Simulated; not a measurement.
# Nudged elastic band, with input and output: SiH$_{5}$

The run: nudged elastic band of SiH$_{5}$, multiplicity 2. Method and program: UKS PBE0/def2-SVP.

It belongs to a series of runs on one base structure; here: band between the two ends. Figures and captions count atoms from 1; the log counts them from 0 in places.

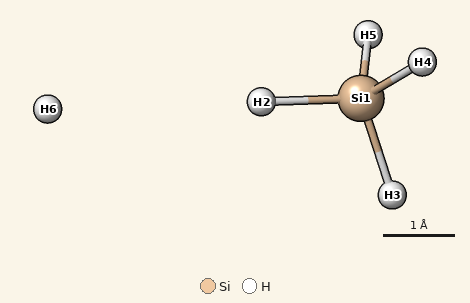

*The input geometry (ball-and-stick view, seen at a tilt; atoms are numbered from 1 in the order of the input).*

Bond lengths as drawn: H–Si 1.49 Å.

The input:
```yaml
crystal:
  periodic: [false, false, false]
  atoms:
    - { symbol: Si, position_ang: [0.000303, 0.0, -0.295349] }
    - { symbol: H, position_ang: [6.4e-05, 0.0, 1.197529] }
    - { symbol: H, position_ang: [1.40757, 0.0, -0.792785] }
    - { symbol: H, position_ang: [-0.703227, 1.218657, -0.793105] }
    - { symbol: H, position_ang: [-0.703227, -1.218657, -0.793105] }
    - { symbol: H, position_ang: [-8.1e-05, 0.0, 4.398216] }
magnetization:
  spin_polarized: true
  initial_magnetization: 1
basis:
  gaussian: { orbitals: def2-SVP }
hamiltonian:
  xc: pbe0
neb:
  order_check: false
  images: 7
  f_tol: 0.03
  max_iterations: 60
  final_atoms:
    - { symbol: Si, position_ang: [0.00058216, 0.0, -0.58921069] }
    - { symbol: H, position_ang: [8.893e-05, 0.0, 2.92975335] }
    - { symbol: H, position_ang: [1.42535833, 0.0, -1.03748679] }
    - { symbol: H, position_ang: [-0.71207662, 1.234044, -1.03663163] }
    - { symbol: H, position_ang: [-0.71207662, -1.234044, -1.03663163] }
    - { symbol: H, position_ang: [-0.00047418, 0.0, 3.69160838] }
  initial_path:
    images:
      - { positions_ang: [[0.000303, 0.0, -0.295349], [6.4e-05, 0.0, 1.197529], [1.40757, 0.0, -0.792785], [-0.703227, 1.218657, -0.793105], [-0.703227, -1.218657, -0.793105], [-8.1e-05, 0.0, 4.398216]] }
      - { positions_ang: [[0.00022719, 0.0, -0.22151171], [4.844e-05, 0.0, 1.32564679], [1.3998773, 0.0, -0.71613911], [-0.69934545, 1.21184275, -0.71637851], [-0.69934545, -1.21184275, -0.71637851], [-6.002e-05, 0.0, 3.96616204]] }
      - { positions_ang: [[0.00015138, 0.0, -0.14767442], [3.289e-05, 0.0, 1.45376458], [1.39218459, 0.0, -0.63949323], [-0.69546391, 1.2050285, -0.63965201], [-0.69546391, -1.2050285, -0.63965201], [-3.905e-05, 0.0, 3.53410808]] }
      - { positions_ang: [[7.557e-05, 0.0, -0.07383712], [1.733e-05, 0.0, 1.58188238], [1.38449189, 0.0, -0.56284734], [-0.69158236, 1.19821425, -0.56292552], [-0.69158236, -1.19821425, -0.56292552], [-1.807e-05, 0.0, 3.10205413]] }
      - { positions_ang: [[-2.4e-07, 0.0, 1.7e-07], [1.78e-06, 0.0, 1.71000017], [1.37679919, 0.0, -0.48620146], [-0.68770081, 1.1914, -0.48619902], [-0.68770081, -1.1914, -0.48619902], [2.91e-06, 0.0, 2.67000017]] }
      - { positions_ang: [[0.00014536, 0.0, -0.14730255], [2.356e-05, 0.0, 2.01493846], [1.38893897, 0.0, -0.62402279], [-0.69379477, 1.202061, -0.62380717], [-0.69379477, -1.202061, -0.62380717], [-0.00011636, 0.0, 2.92540222]] }
      - { positions_ang: [[0.00029096, 0.0, -0.29460526], [4.535e-05, 0.0, 2.31987676], [1.40107876, 0.0, -0.76184412], [-0.69988872, 1.212722, -0.76141532], [-0.69988872, -1.212722, -0.76141532], [-0.00023563, 0.0, 3.18080427]] }
      - { positions_ang: [[0.00043656, 0.0, -0.44190797], [6.714e-05, 0.0, 2.62481505], [1.41321855, 0.0, -0.89966545], [-0.70598267, 1.223383, -0.89902347], [-0.70598267, -1.223383, -0.89902347], [-0.00035491, 0.0, 3.43620633]] }
      - { positions_ang: [[0.00058216, 0.0, -0.58921069], [8.893e-05, 0.0, 2.92975335], [1.42535833, 0.0, -1.03748679], [-0.71207662, 1.234044, -1.03663163], [-0.71207662, -1.234044, -1.03663163], [-0.00047418, 0.0, 3.69160838]] }
```

Hardware: 1 thread of Arm Neoverse V1, 24 GiB of memory available, shared host.

Run as:
```bash
dft run input.yaml --threads 1 --pin off --max-ram 2048MiB --backend cpu --events-out ev --progress --plain --runs-dir out
```

Output:
```
Engine: dft, aarch64-unknown-linux-gnu
Functional definition: PBE0
  parameter a = 0.25
  parameter kappa = 0.804
  parameter beta = 0.06672455060314922
  exchange = (1 - a)*pbe_x(kappa = kappa, mu = beta*pi^2/3) + a*exact_x
  correlation = pbe_c(beta = beta)
447 factors; integrals over basis functions are off by at most 1.6e-4 eV
mean field evaluation 1: about -7949.6836 eV, gradient 4.7e0 eV
mean field evaluation 2: about -7949.8767 eV, gradient 1.3e0 eV
mean field evaluation 4: about -7949.8908 eV, gradient 2.9e-2 eV
mean field evaluation 8: about -7949.8917 eV, gradient 8.6e-4 eV
mean field -7949.89171650 eV, -292.1531319511 hartree, gradient 1.6e-5 eV, S^2 0.750002; 0 other end points of the search recorded, 0 dependent functions left out
the calculation of the forces begins
reference -7949.89174684 eV, -292.1531330664 hartree; 10, 9 occupied and 33, 34 virtual orbitals, 447 factors
449 factors; integrals over basis functions are off by at most 2.9e-4 eV
mean field evaluation 16: about -7950.3584 eV, gradient 1.4e0 eV
mean field -7950.37640481 eV, -292.1709439183 hartree, gradient 7.6e-5 eV, S^2 0.752419; 0 other end points of the search recorded, 0 dependent functions left out
[... from here on the field's lines of each further geometry are left out, up to the last ...]
NEB iter   1: max|band force component| = 2.452e0 eV/Å  barrier→ = 0.2136 eV  barrier← = 0.6983 eV  Δτ_max = 0.0946 Å  (218 SCF iters)
NEB iter   2: max|band force component| = 9.695e-1 eV/Å  barrier→ = 0.0821 eV  barrier← = 0.5668 eV  Δτ_max = 0.1080 Å  (172 SCF iters)
NEB iter   3: max|band force component| = 4.661e-1 eV/Å  barrier→ = 0.0684 eV  barrier← = 0.5531 eV  CI = image 3  Δτ_max = 0.2000 Å  (159 SCF iters)
NEB iter   4: max|band force component| = 9.330e-1 eV/Å  barrier→ = 0.1027 eV  barrier← = 0.5874 eV  CI = image 3  Δτ_max = 0.1000 Å  (162 SCF iters)
NEB iter   5: max|band force component| = 2.656e-1 eV/Å  barrier→ = 0.0977 eV  barrier← = 0.5824 eV  CI = image 3  Δτ_max = 0.0224 Å  (153 SCF iters)
NEB iter   6: max|band force component| = 7.294e-2 eV/Å  barrier→ = 0.0975 eV  barrier← = 0.5822 eV  CI = image 3  Δτ_max = 0.0200 Å  (144 SCF iters)
the calculation of the forces begins
reference -7950.37151952 eV, -292.1707643869 hartree; 10, 9 occupied and 33, 34 virtual orbitals, 449 factors
451 factors; integrals over basis functions are off by at most 2.2e-3 eV
mean field -7949.79411820 eV, -292.1495452799 hartree, gradient 1.1e-5 eV, S^2 0.755157; 1 other end points of the search recorded, 0 dependent functions left out
the calculation of the forces begins
reference -7949.79414415 eV, -292.1495462334 hartree; 10, 9 occupied and 33, 34 virtual orbitals, 451 factors
NEB iter   7: max|band force component| = 2.761e-2 eV/Å  barrier→ = 0.0976 eV  barrier← = 0.5823 eV  CI = image 3  Δτ_max = 0.0000 Å  (306 SCF iters)
```

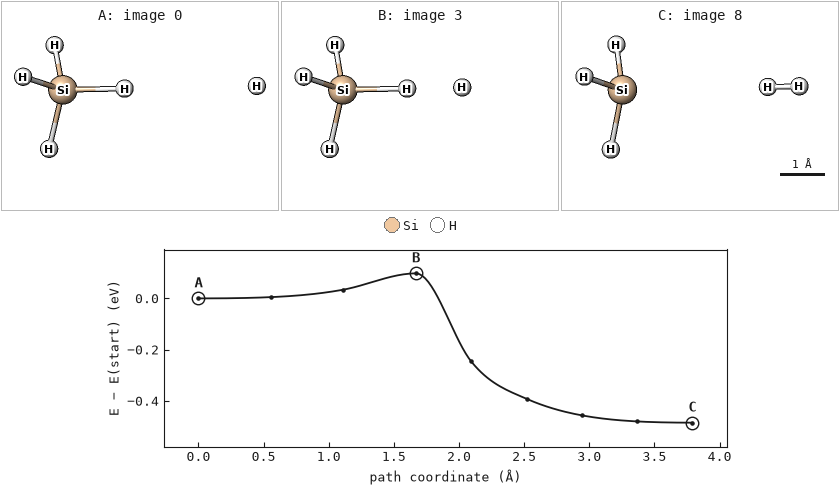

*Images of the last band (counted from 0; ball-and-stick, seen at a tilt) above the energy along the path; the line is a cubic interpolation that uses the forces.*

The highest image is number 3, 0.098 eV above the start and 0.582 eV above the end (the climbing image); the end lies 0.485 eV below the start. The path is 3.79 Å long. The band converged in 7 iterations.

```
Total energy: -7949.79414415 eV, -292.1495462334 hartree
Atom 0 at     0.000283     0.000000    -0.011293 Å, force    -0.000199    -0.000000    -0.006478 eV/Å
Atom 1 at     0.000098    -0.000000     1.544106 Å, force     0.000010     0.000000     0.001118 eV/Å
Atom 2 at     1.412707     0.000000    -0.495771 Å, force    -0.004595    -0.000000     0.001447 eV/Å
Atom 3 at    -0.705846     1.223149    -0.496041 Å, force     0.002395    -0.004141     0.001517 eV/Å
Atom 4 at    -0.705846    -1.223149    -0.496041 Å, force     0.002395     0.004141     0.001517 eV/Å
Atom 5 at     0.000006    -0.000000     2.876441 Å, force    -0.000006     0.000000     0.000879 eV/Å
Dipole moment:     0.000013    -0.000000    -0.102149 e Å
this run last wrote the band of iteration 7 to [file]
```

The last band as extended XYZ (Å, eV, eV/Å):
```
6
Properties=species:S:1:pos:R:3:forces:R:3 image=0 energy=-7949.89172
Si    0.0003    0.0000   -0.2953   -0.0001   0.0000   0.0033
H     0.0001    0.0000    1.1975    0.0000   0.0000   0.0000
H     1.4076    0.0000   -0.7928    0.0039   0.0000  -0.0012
H    -0.7032    1.2187   -0.7931   -0.0019   0.0034  -0.0013
H    -0.7032   -1.2187   -0.7931   -0.0019  -0.0034  -0.0013
H    -0.0001    0.0000    4.3982    0.0000   0.0000   0.0004
6
Properties=species:S:1:pos:R:3:forces:R:3 image=1 energy=-7949.88669
Si    0.0003    0.0000   -0.1943    0.0000   0.0000  -0.0039
H     0.0001    0.0000    1.2983    0.0000   0.0000  -0.0033
H     1.4081    0.0000   -0.6907    0.0008   0.0000  -0.0045
H    -0.7035    1.2191   -0.6910   -0.0004   0.0007  -0.0045
H    -0.7035   -1.2191   -0.6910   -0.0004  -0.0007  -0.0045
H     0.0000    0.0000    3.8902    0.0000   0.0000   0.0207
6
Properties=species:S:1:pos:R:3:forces:R:3 image=2 energy=-7949.85750
Si    0.0003    0.0000   -0.0961    0.0000   0.0000  -0.0146
H     0.0001    0.0000    1.3997    0.0000   0.0000  -0.0231
H     1.4095    0.0000   -0.5880    0.0005   0.0000  -0.0158
H    -0.7042    1.2204   -0.5883   -0.0003   0.0004  -0.0158
H    -0.7042   -1.2204   -0.5883   -0.0003  -0.0004  -0.0158
H     0.0000    0.0000    3.3823    0.0000   0.0000   0.0851
6
Properties=species:S:1:pos:R:3:forces:R:3 image=3 energy=-7949.79412
Si    0.0003    0.0000   -0.0113   -0.0002   0.0000  -0.0065
H     0.0001    0.0000    1.5441    0.0000   0.0000   0.0011
H     1.4127    0.0000   -0.4958   -0.0046   0.0000   0.0014
H    -0.7058    1.2231   -0.4960    0.0024  -0.0041   0.0015
H    -0.7058   -1.2231   -0.4960    0.0024   0.0041   0.0015
H     0.0000    0.0000    2.8764    0.0000   0.0000   0.0009
6
Properties=species:S:1:pos:R:3:forces:R:3 image=4 energy=-7950.13768
Si    0.0003    0.0000   -0.1240    0.0010   0.0000  -0.2033
H     0.0001    0.0000    1.9217   -0.0001   0.0000   0.7104
H     1.4292    0.0000   -0.5390    0.0585   0.0000  -0.0910
H    -0.7141    1.2374   -0.5393   -0.0297   0.0515  -0.0913
H    -0.7141   -1.2374   -0.5393   -0.0297  -0.0515  -0.0913
H     0.0000    0.0000    2.7413    0.0000   0.0000  -0.2333
6
Properties=species:S:1:pos:R:3:forces:R:3 image=5 energy=-7950.28327
Si    0.0003    0.0000   -0.2470   -0.0001   0.0000  -0.0658
H     0.0001    0.0000    2.1893    0.0000   0.0000   0.1396
H     1.4331    0.0000   -0.6609    0.0010   0.0000  -0.0636
H    -0.7160    1.2408   -0.6611   -0.0004   0.0008  -0.0635
H    -0.7160   -1.2408   -0.6611   -0.0004  -0.0008  -0.0635
H     0.0000    0.0000    2.9622    0.0000   0.0000   0.1168
6
Properties=species:S:1:pos:R:3:forces:R:3 image=6 energy=-7950.34785
Si    0.0004    0.0000   -0.3564    0.0000   0.0000  -0.0230
H     0.0000    0.0000    2.4379    0.0000   0.0000   0.0553
H     1.4293    0.0000   -0.7879    0.0000   0.0000  -0.0284
H    -0.7141    1.2374   -0.7877    0.0000   0.0000  -0.0283
H    -0.7141   -1.2374   -0.7877    0.0000   0.0000  -0.0283
H    -0.0001    0.0000    3.2033    0.0000   0.0000   0.0528
6
Properties=species:S:1:pos:R:3:forces:R:3 image=7 energy=-7950.37150
Si    0.0005    0.0000   -0.4709    0.0000   0.0000  -0.0073
H     0.0000    0.0000    2.6842    0.0000   0.0000   0.0155
H     1.4267    0.0000   -0.9133   -0.0003   0.0000  -0.0078
H    -0.7128    1.2352   -0.9128    0.0001  -0.0002  -0.0078
H    -0.7128   -1.2352   -0.9128    0.0001   0.0002  -0.0078
H    -0.0003    0.0000    3.4470    0.0000   0.0000   0.0153
6
Properties=species:S:1:pos:R:3:forces:R:3 image=8 energy=-7950.37640
Si    0.0006    0.0000   -0.5892    0.0000   0.0000  -0.0076
H     0.0001    0.0000    2.9298    0.0000   0.0000   0.0031
H     1.4254    0.0000   -1.0375   -0.0001   0.0000   0.0020
H    -0.7121    1.2340   -1.0366    0.0000  -0.0001   0.0020
H    -0.7121   -1.2340   -1.0366    0.0000   0.0001   0.0020
H    -0.0005    0.0000    3.6916    0.0000   0.0000  -0.0016
```

Summary:

```tsv
quantity	value
outcome	converged
highest image above the start	0.098 eV
highest image above the end	0.582 eV
wall time	56 s
peak memory	0.1 GiB
```

Notes:

Whether the highest image is a saddle point, and of what order, was not checked.
